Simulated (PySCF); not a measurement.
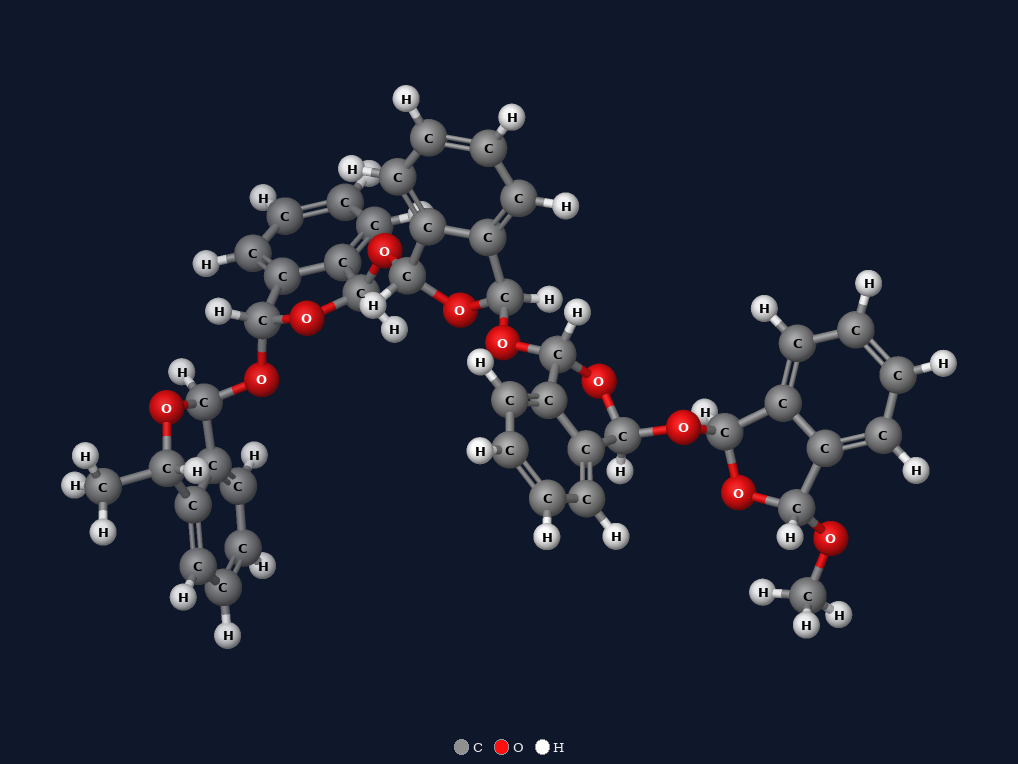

The geometry was computed by an optimisation with GFN2-xTB. No frequency run is at hand to confirm it as a minimum. Method: KT3/pcSseg-1, gas phase (PySCF 2.14.0).

Predict the main results.

The species is C₄₂H₃₆O₁₀ (`CO[C@@H]1O[C@@H](O[C@@H]2O[C@@H](O[C@H]3O[C@H](O[C@H]4O[C@H](O[C@@H]5O[C@@H](C)c6ccccc65)c5ccccc54)c4ccccc43)c3ccccc32)c2ccccc21`).
- dipole moment: 0.85 D
- HOMO energy (Kohn–Sham orbital): −6.03 eV
- LUMO energy (Kohn–Sham orbital): −1.42 eV
- HOMO–LUMO gap: 4.61 eV

Time and hardware: the KT3/pcSseg-1 NMR shielding run behind this (88 atoms in its input) took 2.7 min of wall time on 4 threads of Arm Neoverse N1, with a peak memory of 2.6 GiB. The host was shared with other jobs, which can slow a run.
